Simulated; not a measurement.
HfCl$_{3}$F: molecular dynamics (part 1 of 6)

The run: molecular dynamics of HfCl$_{3}$F. Method and program: RKS PBE0/def2-SVP.

It belongs to a series of runs on one base structure; here: dynamics from the start. Figures and captions count atoms from 1; the log counts them from 0 in places.

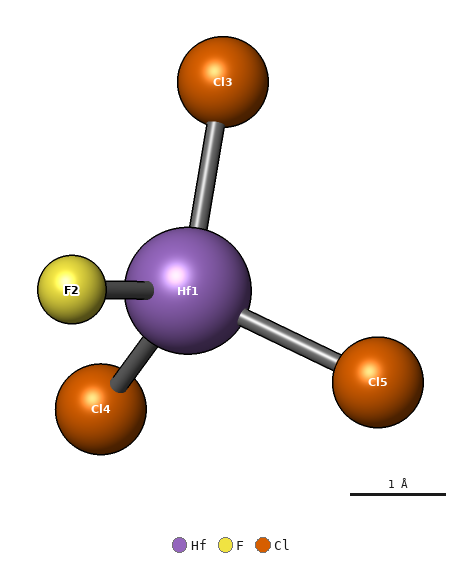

**Figure 1.** The input geometry (ball-and-stick view, seen at a tilt; atoms are numbered from 1 in the order of the input). Sticks mark near contacts. Bond lengths as drawn: Cl–Hf 2.33 Å and F–Hf 1.89 Å.

**Input**
```yaml
crystal:
  periodic: [false, false, false]
  atoms:
    - { symbol: Hf, position_ang: [0.000418, 0.0, -0.034015] }
    - { symbol: F, position_ang: [0.00015, 0.0, 1.855583] }
    - { symbol: Cl, position_ang: [2.209344, 0.0, -0.786214] }
    - { symbol: Cl, position_ang: [-1.103656, 1.91309, -0.786477] }
    - { symbol: Cl, position_ang: [-1.103656, -1.91309, -0.786477] }
basis:
  gaussian: { orbitals: def2-SVP }
hamiltonian:
  xc: pbe0
md:
  timestep: 2.0
  n_steps: 250
  ensemble: nvt_nose_hoover
  temperature: 400.0
  initial_velocities: maxwell_boltzmann
  seed: 327323
  nose_hoover: { tau: 300.0, chain_length: 5 }
```

Launched with:
```bash
dft run input.yaml --threads 2 --pin off --max-ram 3072MiB --backend cpu --events-out ev --progress --plain --runs-dir out
```

**What the program printed**
```
Engine: dft, x86_64-unknown-linux-gnu
Functional definition: PBE0
  parameter a = 0.25
  parameter kappa = 0.804
  parameter beta = 0.06672455060314922
  exchange = (1 - a)*pbe_x(kappa = kappa, mu = beta*pi^2/3) + a*exact_x
  correlation = pbe_c(beta = beta)
992 factors; integrals over basis functions are off by at most 4.1e-4 eV
mean field evaluation 1: about -41568.5586 eV, gradient 3.8e1 eV
mean field evaluation 2: about -41555.0444 eV, gradient 9.8e1 eV
mean field evaluation 4: about -41571.3495 eV, gradient 2.8e0 eV
mean field evaluation 8: about -41571.4064 eV, gradient 3.7e-2 eV
mean field evaluation 16: about -41571.4064 eV, gradient 1.9e-5 eV
mean field -41571.40638486 eV, -1527.7210065324 hartree, gradient 1.9e-5 eV, S^2 0.000000; 0 other end points of the search recorded, 0 dependent functions left out
the calculation of the forces begins
reference -41571.40643945 eV, -1527.7210085383 hartree; 36, 36 occupied and 64, 64 virtual orbitals, 992 factors
md step     0: t =     0.00 fs  T =   400.0 K  F+E_penalty+E_count = -41571.40638486 eV  E_kin = 0.155112 eV  conserved = -41571.25127286 eV  (28 SCF iters)
these checks for a lower state are left out or cut short: starts, cluster_reference, orbital_swaps, neighbouring_geometries, increment
992 factors; integrals over basis functions are off by at most 4.0e-4 eV
mean field -41571.39908794 eV, -1527.7207383756 hartree, gradient 1.6e-5 eV, S^2 0.000000; 0 other end points of the search recorded, 0 dependent functions left out
the calculation of the forces begins
reference -41571.39914242 eV, -1527.7207403774 hartree; 36, 36 occupied and 64, 64 virtual orbitals, 992 factors
md step     1: t =     2.00 fs  T =   381.2 K  F+E_penalty+E_count = -41571.39908794 eV  E_kin = 0.147837 eV  conserved = -41571.25125140 eV  (31 SCF iters)
[... from here on the SCF iterations and repeated set-up lines of each step are left out, up to the last step ...]
md step     2: t =     4.00 fs  T =   328.4 K  F+E_penalty+E_count = -41571.37831932 eV  E_kin = 0.127349 eV  conserved = -41571.25097135 eV  (31 SCF iters)
md step     3: t =     6.00 fs  T =   253.7 K  F+E_penalty+E_count = -41571.34884909 eV  E_kin = 0.098378 eV  conserved = -41571.25047409 eV  (31 SCF iters)
md step     4: t =     8.00 fs  T =   177.3 K  F+E_penalty+E_count = -41571.31867429 eV  E_kin = 0.068767 eV  conserved = -41571.24991458 eV  (31 SCF iters)
md step     5: t =    10.00 fs  T =   121.4 K  F+E_penalty+E_count = -41571.29657758 eV  E_kin = 0.047075 eV  conserved = -41571.24951612 eV  (32 SCF iters)
md step     6: t =    12.00 fs  T =   101.4 K  F+E_penalty+E_count = -41571.28874510 eV  E_kin = 0.039313 eV  conserved = -41571.24945299 eV  (32 SCF iters)
md step     7: t =    14.00 fs  T =   119.8 K  F+E_penalty+E_count = -41571.29616116 eV  E_kin = 0.046448 eV  conserved = -41571.24974332 eV  (32 SCF iters)
md step     8: t =    16.00 fs  T =   165.4 K  F+E_penalty+E_count = -41571.31434112 eV  E_kin = 0.064151 eV  conserved = -41571.25023727 eV  (32 SCF iters)
md step     9: t =    18.00 fs  T =   219.0 K  F+E_penalty+E_count = -41571.33555502 eV  E_kin = 0.084913 eV  conserved = -41571.25071465 eV  (31 SCF iters)
md step    10: t =    20.00 fs  T =   261.1 K  F+E_penalty+E_count = -41571.35214572 eV  E_kin = 0.101247 eV  conserved = -41571.25100699 eV  (31 SCF iters)
md step    11: t =    22.00 fs  T =   279.2 K  F+E_penalty+E_count = -41571.35915816 eV  E_kin = 0.108253 eV  conserved = -41571.25105713 eV  (31 SCF iters)
md step    12: t =    24.00 fs  T =   269.8 K  F+E_penalty+E_count = -41571.35533916 eV  E_kin = 0.104635 eV  conserved = -41571.25090357 eV  (31 SCF iters)
md step    13: t =    26.00 fs  T =   238.0 K  F+E_penalty+E_count = -41571.34266380 eV  E_kin = 0.092278 eV  conserved = -41571.25063139 eV  (31 SCF iters)
md step    14: t =    28.00 fs  T =   193.5 K  F+E_penalty+E_count = -41571.32508876 eV  E_kin = 0.075049 eV  conserved = -41571.25032786 eV  (32 SCF iters)
md step    15: t =    30.00 fs  T =   148.2 K  F+E_penalty+E_count = -41571.30720838 eV  E_kin = 0.057475 eV  conserved = -41571.25005813 eV  (32 SCF iters)
md step    16: t =    32.00 fs  T =   112.7 K  F+E_penalty+E_count = -41571.29320155 eV  E_kin = 0.043695 eV  conserved = -41571.24986222 eV  (32 SCF iters)
md step    17: t =    34.00 fs  T =    94.9 K  F+E_penalty+E_count = -41571.28615725 eV  E_kin = 0.036781 eV  conserved = -41571.24975915 eV  (27 SCF iters)
md step    18: t =    36.00 fs  T =    99.0 K  F+E_penalty+E_count = -41571.28771948 eV  E_kin = 0.038374 eV  conserved = -41571.24975638 eV  (32 SCF iters)
md step    19: t =    38.00 fs  T =   125.2 K  F+E_penalty+E_count = -41571.29794307 eV  E_kin = 0.048536 eV  conserved = -41571.24985309 eV  (32 SCF iters)
md step    20: t =    40.00 fs  T =   169.5 K  F+E_penalty+E_count = -41571.31529426 eV  E_kin = 0.065748 eV  conserved = -41571.25004296 eV  (32 SCF iters)
md step    21: t =    42.00 fs  T =   224.4 K  F+E_penalty+E_count = -41571.33676979 eV  E_kin = 0.087026 eV  conserved = -41571.25031067 eV  (31 SCF iters)
md step    22: t =    44.00 fs  T =   279.1 K  F+E_penalty+E_count = -41571.35817494 eV  E_kin = 0.108210 eV  conserved = -41571.25062616 eV  (31 SCF iters)
md step    23: t =    46.00 fs  T =   321.0 K  F+E_penalty+E_count = -41571.37464369 eV  E_kin = 0.124482 eV  conserved = -41571.25093850 eV  (31 SCF iters)
md step    24: t =    48.00 fs  T =   338.4 K  F+E_penalty+E_count = -41571.38149103 eV  E_kin = 0.131226 eV  conserved = -41571.25117138 eV  (31 SCF iters)
md step    25: t =    50.00 fs  T =   322.9 K  F+E_penalty+E_count = -41571.37542245 eV  E_kin = 0.125226 eV  conserved = -41571.25123455 eV  (31 SCF iters)
md step    26: t =    52.00 fs  T =   273.4 K  F+E_penalty+E_count = -41571.35590639 eV  E_kin = 0.106010 eV  conserved = -41571.25105531 eV  (31 SCF iters)
md step    27: t =    54.00 fs  T =   198.1 K  F+E_penalty+E_count = -41571.32620501 eV  E_kin = 0.076833 eV  conserved = -41571.25062878 eV  (31 SCF iters)
md step    28: t =    56.00 fs  T =   115.0 K  F+E_penalty+E_count = -41571.29332327 eV  E_kin = 0.044589 eV  conserved = -41571.25005945 eV  (31 SCF iters)
md step    29: t =    58.00 fs  T =    46.7 K  F+E_penalty+E_count = -41571.26630157 eV  E_kin = 0.018111 eV  conserved = -41571.24955247 eV  (32 SCF iters)
md step    30: t =    60.00 fs  T =    13.2 K  F+E_penalty+E_count = -41571.25306533 eV  E_kin = 0.005119 eV  conserved = -41571.24932294 eV  (32 SCF iters)
md step    31: t =    62.00 fs  T =    23.5 K  F+E_penalty+E_count = -41571.25718871 eV  E_kin = 0.009103 eV  conserved = -41571.24947134 eV  (32 SCF iters)
md step    32: t =    64.00 fs  T =    71.9 K  F+E_penalty+E_count = -41571.27639340 eV  E_kin = 0.027887 eV  conserved = -41571.24991883 eV  (32 SCF iters)
md step    33: t =    66.00 fs  T =   141.1 K  F+E_penalty+E_count = -41571.30370953 eV  E_kin = 0.054725 eV  conserved = -41571.25046037 eV  (31 SCF iters)
md step    34: t =    68.00 fs  T =   209.5 K  F+E_penalty+E_count = -41571.33054217 eV  E_kin = 0.081236 eV  conserved = -41571.25088819 eV  (31 SCF iters)
md step    35: t =    70.00 fs  T =   259.2 K  F+E_penalty+E_count = -41571.34985575 eV  E_kin = 0.100497 eV  conserved = -41571.25108790 eV  (27 SCF iters)
md step    36: t =    72.00 fs  T =   280.8 K  F+E_penalty+E_count = -41571.35803323 eV  E_kin = 0.108881 eV  conserved = -41571.25105456 eV  (31 SCF iters)
md step    37: t =    74.00 fs  T =   274.2 K  F+E_penalty+E_count = -41571.35508538 eV  E_kin = 0.106314 eV  conserved = -41571.25085449 eV  (31 SCF iters)
md step    38: t =    76.00 fs  T =   246.0 K  F+E_penalty+E_count = -41571.34372966 eV  E_kin = 0.095410 eV  conserved = -41571.25057530 eV  (32 SCF iters)
md step    39: t =    78.00 fs  T =   206.8 K  F+E_penalty+E_count = -41571.32807519 eV  E_kin = 0.080193 eV  conserved = -41571.25029172 eV  (32 SCF iters)
md step    40: t =    80.00 fs  T =   167.4 K  F+E_penalty+E_count = -41571.31244545 eV  E_kin = 0.064932 eV  conserved = -41571.25005338 eV  (32 SCF iters)
md step    41: t =    82.00 fs  T =   137.5 K  F+E_penalty+E_count = -41571.30055001 eV  E_kin = 0.053310 eV  conserved = -41571.24988833 eV  (32 SCF iters)
md step    42: t =    84.00 fs  T =   123.6 K  F+E_penalty+E_count = -41571.29498966 eV  E_kin = 0.047925 eV  conserved = -41571.24980998 eV  (32 SCF iters)
md step    43: t =    86.00 fs  T =   129.0 K  F+E_penalty+E_count = -41571.29700177 eV  E_kin = 0.050020 eV  conserved = -41571.24982379 eV  (32 SCF iters)
md step    44: t =    88.00 fs  T =   153.1 K  F+E_penalty+E_count = -41571.30635527 eV  E_kin = 0.059379 eV  conserved = -41571.24992974 eV  (32 SCF iters)
md step    45: t =    90.00 fs  T =   191.7 K  F+E_penalty+E_count = -41571.32135352 eV  E_kin = 0.074326 eV  conserved = -41571.25012121 eV  (31 SCF iters)
md step    46: t =    92.00 fs  T =   236.9 K  F+E_penalty+E_count = -41571.33896040 eV  E_kin = 0.091852 eV  conserved = -41571.25038120 eV  (31 SCF iters)
md step    47: t =    94.00 fs  T =   278.3 K  F+E_penalty+E_count = -41571.35511657 eV  E_kin = 0.107934 eV  conserved = -41571.25067356 eV  (31 SCF iters)
md step    48: t =    96.00 fs  T =   304.7 K  F+E_penalty+E_count = -41571.36535570 eV  E_kin = 0.118160 eV  conserved = -41571.25093758 eV  (31 SCF iters)
md step    49: t =    98.00 fs  T =   306.1 K  F+E_penalty+E_count = -41571.36579621 eV  E_kin = 0.118716 eV  conserved = -41571.25108819 eV  (31 SCF iters)
md step    50: t =   100.00 fs  T =   277.7 K  F+E_penalty+E_count = -41571.35445782 eV  E_kin = 0.107685 eV  conserved = -41571.25103869 eV  (31 SCF iters)
md step    51: t =   102.00 fs  T =   222.5 K  F+E_penalty+E_count = -41571.33255258 eV  E_kin = 0.086300 eV  conserved = -41571.25074166 eV  (31 SCF iters)
md step    52: t =   104.00 fs  T =   153.5 K  F+E_penalty+E_count = -41571.30510096 eV  E_kin = 0.059519 eV  conserved = -41571.25024198 eV  (31 SCF iters)
md step    53: t =   106.00 fs  T =    90.8 K  F+E_penalty+E_count = -41571.28012201 eV  E_kin = 0.035196 eV  conserved = -41571.24970012 eV  (27 SCF iters)
md step    54: t =   108.00 fs  T =    55.8 K  F+E_penalty+E_count = -41571.26611686 eV  E_kin = 0.021619 eV  conserved = -41571.24934223 eV  (32 SCF iters)
md step    55: t =   110.00 fs  T =    62.4 K  F+E_penalty+E_count = -41571.26864286 eV  E_kin = 0.024207 eV  conserved = -41571.24933982 eV  (32 SCF iters)
md step    56: t =   112.00 fs  T =   111.0 K  F+E_penalty+E_count = -41571.28775037 eV  E_kin = 0.043043 eV  conserved = -41571.24970026 eV  (32 SCF iters)
md step    57: t =   114.00 fs  T =   187.6 K  F+E_penalty+E_count = -41571.31786068 eV  E_kin = 0.072750 eV  conserved = -41571.25026076 eV  (32 SCF iters)
md step    58: t =   116.00 fs  T =   270.2 K  F+E_penalty+E_count = -41571.35017761 eV  E_kin = 0.104782 eV  conserved = -41571.25079151 eV  (31 SCF iters)
md step    59: t =   118.00 fs  T =   337.2 K  F+E_penalty+E_count = -41571.37615473 eV  E_kin = 0.130760 eV  conserved = -41571.25112116 eV  (31 SCF iters)
md step    60: t =   120.00 fs  T =   374.2 K  F+E_penalty+E_count = -41571.39018760 eV  E_kin = 0.145111 eV  conserved = -41571.25119266 eV  (31 SCF iters)
md step    61: t =   122.00 fs  T =   376.8 K  F+E_penalty+E_count = -41571.39062038 eV  E_kin = 0.146103 eV  conserved = -41571.25104692 eV  (31 SCF iters)
md step    62: t =   124.00 fs  T =   349.2 K  F+E_penalty+E_count = -41571.37925056 eV  E_kin = 0.135410 eV  conserved = -41571.25077103 eV  (31 SCF iters)
md step    63: t =   126.00 fs  T =   301.5 K  F+E_penalty+E_count = -41571.36005795 eV  E_kin = 0.116897 eV  conserved = -41571.25045321 eV  (32 SCF iters)
md step    64: t =   128.00 fs  T =   245.7 K  F+E_penalty+E_count = -41571.33784794 eV  E_kin = 0.095290 eV  conserved = -41571.25015862 eV  (32 SCF iters)
md step    65: t =   130.00 fs  T =   193.7 K  F+E_penalty+E_count = -41571.31719664 eV  E_kin = 0.075121 eV  conserved = -41571.24992696 eV  (31 SCF iters)
md step    66: t =   132.00 fs  T =   154.8 K  F+E_penalty+E_count = -41571.30176979 eV  E_kin = 0.060044 eV  conserved = -41571.24977896 eV  (32 SCF iters)
md step    67: t =   134.00 fs  T =   135.2 K  F+E_penalty+E_count = -41571.29394017 eV  E_kin = 0.052441 eV  conserved = -41571.24972437 eV  (32 SCF iters)
md step    68: t =   136.00 fs  T =   137.2 K  F+E_penalty+E_count = -41571.29459864 eV  E_kin = 0.053222 eV  conserved = -41571.24976660 eV  (32 SCF iters)
md step    69: t =   138.00 fs  T =   159.3 K  F+E_penalty+E_count = -41571.30308654 eV  E_kin = 0.061756 eV  conserved = -41571.24990410 eV  (32 SCF iters)
md step    70: t =   140.00 fs  T =   195.7 K  F+E_penalty+E_count = -41571.31723129 eV  E_kin = 0.075901 eV  conserved = -41571.25012764 eV  (31 SCF iters)
md step    71: t =   142.00 fs  T =   237.7 K  F+E_penalty+E_count = -41571.33352878 eV  E_kin = 0.092191 eV  conserved = -41571.25041341 eV  (27 SCF iters)
md step    72: t =   144.00 fs  T =   274.0 K  F+E_penalty+E_count = -41571.34757130 eV  E_kin = 0.106266 eV  conserved = -41571.25071389 eV  (31 SCF iters)
md step    73: t =   146.00 fs  T =   293.1 K  F+E_penalty+E_count = -41571.35484176 eV  E_kin = 0.113670 eV  conserved = -41571.25095329 eV  (31 SCF iters)
md step    74: t =   148.00 fs  T =   286.4 K  F+E_penalty+E_count = -41571.35192008 eV  E_kin = 0.111049 eV  conserved = -41571.25103710 eV  (31 SCF iters)
md step    75: t =   150.00 fs  T =   251.6 K  F+E_penalty+E_count = -41571.33792131 eV  E_kin = 0.097562 eV  conserved = -41571.25088616 eV  (31 SCF iters)
md step    76: t =   152.00 fs  T =   195.9 K  F+E_penalty+E_count = -41571.31563609 eV  E_kin = 0.075978 eV  conserved = -41571.25048858 eV  (31 SCF iters)
md step    77: t =   154.00 fs  T =   135.9 K  F+E_penalty+E_count = -41571.29158369 eV  E_kin = 0.052695 eV  conserved = -41571.24994885 eV  (31 SCF iters)
md step    78: t =   156.00 fs  T =    93.0 K  F+E_penalty+E_count = -41571.27430696 eV  E_kin = 0.036047 eV  conserved = -41571.24948027 eV  (32 SCF iters)
md step    79: t =   158.00 fs  T =    85.5 K  F+E_penalty+E_count = -41571.27110036 eV  E_kin = 0.033141 eV  conserved = -41571.24930818 eV  (32 SCF iters)
md step    80: t =   160.00 fs  T =   120.2 K  F+E_penalty+E_count = -41571.28462689 eV  E_kin = 0.046594 eV  conserved = -41571.24953257 eV  (32 SCF iters)
md step    81: t =   162.00 fs  T =   188.5 K  F+E_penalty+E_count = -41571.31141743 eV  E_kin = 0.073090 eV  conserved = -41571.25005877 eV  (32 SCF iters)
md step    82: t =   164.00 fs  T =   269.9 K  F+E_penalty+E_count = -41571.34325732 eV  E_kin = 0.104679 eV  conserved = -41571.25065772 eV  (31 SCF iters)
md step    83: t =   166.00 fs  T =   340.5 K  F+E_penalty+E_count = -41571.37060452 eV  E_kin = 0.132049 eV  conserved = -41571.25110339 eV  (31 SCF iters)
md step    84: t =   168.00 fs  T =   381.4 K  F+E_penalty+E_count = -41571.38605527 eV  E_kin = 0.147884 eV  conserved = -41571.25127723 eV  (31 SCF iters)
md step    85: t =   170.00 fs  T =   383.7 K  F+E_penalty+E_count = -41571.38628499 eV  E_kin = 0.148802 eV  conserved = -41571.25118317 eV  (31 SCF iters)
md step    86: t =   172.00 fs  T =   349.5 K  F+E_penalty+E_count = -41571.37215157 eV  E_kin = 0.135522 eV  conserved = -41571.25090134 eV  (31 SCF iters)
md step    87: t =   174.00 fs  T =   288.4 K  F+E_penalty+E_count = -41571.34757818 eV  E_kin = 0.111818 eV  conserved = -41571.25053265 eV  (31 SCF iters)
md step    88: t =   176.00 fs  T =   214.1 K  F+E_penalty+E_count = -41571.31803258 eV  E_kin = 0.083040 eV  conserved = -41571.25016290 eV  (32 SCF iters)
md step    89: t =   178.00 fs  T =   141.3 K  F+E_penalty+E_count = -41571.28917588 eV  E_kin = 0.054782 eV  conserved = -41571.24984928 eV  (27 SCF iters)
md step    90: t =   180.00 fs  T =    82.3 K  F+E_penalty+E_count = -41571.26590806 eV  E_kin = 0.031920 eV  conserved = -41571.24962522 eV  (32 SCF iters)
md step    91: t =   182.00 fs  T =    46.5 K  F+E_penalty+E_count = -41571.25178307 eV  E_kin = 0.018020 eV  conserved = -41571.24950761 eV  (32 SCF iters)
md step    92: t =   184.00 fs  T =    38.7 K  F+E_penalty+E_count = -41571.24868976 eV  E_kin = 0.015003 eV  conserved = -41571.24950386 eV  (32 SCF iters)
md step    93: t =   186.00 fs  T =    59.3 K  F+E_penalty+E_count = -41571.25670339 eV  E_kin = 0.022989 eV  conserved = -41571.24961594 eV  (32 SCF iters)
md step    94: t =   188.00 fs  T =   103.8 K  F+E_penalty+E_count = -41571.27406008 eV  E_kin = 0.040269 eV  conserved = -41571.24983722 eV  (32 SCF iters)
md step    95: t =   190.00 fs  T =   163.5 K  F+E_penalty+E_count = -41571.29727908 eV  E_kin = 0.063418 eV  conserved = -41571.25014883 eV  (31 SCF iters)
md step    96: t =   192.00 fs  T =   226.0 K  F+E_penalty+E_count = -41571.32150665 eV  E_kin = 0.087640 eV  conserved = -41571.25051046 eV  (31 SCF iters)
md step    97: t =   194.00 fs  T =   277.1 K  F+E_penalty+E_count = -41571.34120650 eV  E_kin = 0.107464 eV  conserved = -41571.25085187 eV  (31 SCF iters)
md step    98: t =   196.00 fs  T =   304.0 K  F+E_penalty+E_count = -41571.35130284 eV  E_kin = 0.117882 eV  conserved = -41571.25107358 eV  (31 SCF iters)
md step    99: t =   198.00 fs  T =   298.8 K  F+E_penalty+E_count = -41571.34872813 eV  E_kin = 0.115877 eV  conserved = -41571.25107063 eV  (31 SCF iters)
md step   100: t =   200.00 fs  T =   262.9 K  F+E_penalty+E_count = -41571.33398634 eV  E_kin = 0.101956 eV  conserved = -41571.25078344 eV  (31 SCF iters)
md step   101: t =   202.00 fs  T =   208.6 K  F+E_penalty+E_count = -41571.31195861 eV  E_kin = 0.080904 eV  conserved = -41571.25025873 eV  (31 SCF iters)
md step   102: t =   204.00 fs  T =   157.1 K  F+E_penalty+E_count = -41571.29105191 eV  E_kin = 0.060931 eV  conserved = -41571.24968035 eV  (31 SCF iters)
md step   103: t =   206.00 fs  T =   131.1 K  F+E_penalty+E_count = -41571.28031943 eV  E_kin = 0.050851 eV  conserved = -41571.24931057 eV  (32 SCF iters)
md step   104: t =   208.00 fs  T =   145.1 K  F+E_penalty+E_count = -41571.28550132 eV  E_kin = 0.056277 eV  conserved = -41571.24934250 eV  (32 SCF iters)
md step   105: t =   210.00 fs  T =   198.1 K  F+E_penalty+E_count = -41571.30613470 eV  E_kin = 0.076829 eV  conserved = -41571.24977121 eV  (32 SCF iters)
md step   106: t =   212.00 fs  T =   273.7 K  F+E_penalty+E_count = -41571.33559429 eV  E_kin = 0.106148 eV  conserved = -41571.25039521 eV  (31 SCF iters)
md step   107: t =   214.00 fs  T =   347.4 K  F+E_penalty+E_count = -41571.36406510 eV  E_kin = 0.134708 eV  conserved = -41571.25094701 eV  (27 SCF iters)
md step   108: t =   216.00 fs  T =   396.4 K  F+E_penalty+E_count = -41571.38258269 eV  E_kin = 0.153707 eV  conserved = -41571.25123892 eV  (31 SCF iters)
md step   109: t =   218.00 fs  T =   407.3 K  F+E_penalty+E_count = -41571.38598674 eV  E_kin = 0.157962 eV  conserved = -41571.25122539 eV  (31 SCF iters)
md step   110: t =   220.00 fs  T =   378.7 K  F+E_penalty+E_count = -41571.37380373 eV  E_kin = 0.146857 eV  conserved = -41571.25097001 eV  (31 SCF iters)
md step   111: t =   222.00 fs  T =   318.8 K  F+E_penalty+E_count = -41571.34943115 eV  E_kin = 0.123605 eV  conserved = -41571.25058163 eV  (31 SCF iters)
md step   112: t =   224.00 fs  T =   241.7 K  F+E_penalty+E_count = -41571.31853684 eV  E_kin = 0.093720 eV  conserved = -41571.25016486 eV  (32 SCF iters)
md step   113: t =   226.00 fs  T =   163.6 K  F+E_penalty+E_count = -41571.28744341 eV  E_kin = 0.063429 eV  conserved = -41571.24979515 eV  (32 SCF iters)
md step   114: t =   228.00 fs  T =    99.1 K  F+E_penalty+E_count = -41571.26189896 eV  E_kin = 0.038446 eV  conserved = -41571.24951791 eV  (31 SCF iters)
md step   115: t =   230.00 fs  T =    59.8 K  F+E_penalty+E_count = -41571.24629181 eV  E_kin = 0.023174 eV  conserved = -41571.24935714 eV  (32 SCF iters)
md step   116: t =   232.00 fs  T =    52.2 K  F+E_penalty+E_count = -41571.24320835 eV  E_kin = 0.020249 eV  conserved = -41571.24932367 eV  (32 SCF iters)
md step   117: t =   234.00 fs  T =    78.2 K  F+E_penalty+E_count = -41571.25321782 eV  E_kin = 0.030310 eV  conserved = -41571.24942017 eV  (32 SCF iters)
md step   118: t =   236.00 fs  T =   133.9 K  F+E_penalty+E_count = -41571.27481187 eV  E_kin = 0.051927 eV  conserved = -41571.24964202 eV  (32 SCF iters)
md step   119: t =   238.00 fs  T =   210.6 K  F+E_penalty+E_count = -41571.30448786 eV  E_kin = 0.081674 eV  conserved = -41571.24997364 eV  (31 SCF iters)
md step   120: t =   240.00 fs  T =   295.0 K  F+E_penalty+E_count = -41571.33703087 eV  E_kin = 0.114406 eV  conserved = -41571.25038103 eV  (31 SCF iters)
```

Time and hardware: the PBE0/def2-SVP dynamics run behind this (5 atoms in its input) took 4.9 min on 2 threads of AMD EPYC 9R45 (Zen 5), with a peak memory of 0.25 GiB. The host was shared, and the program was a development build.
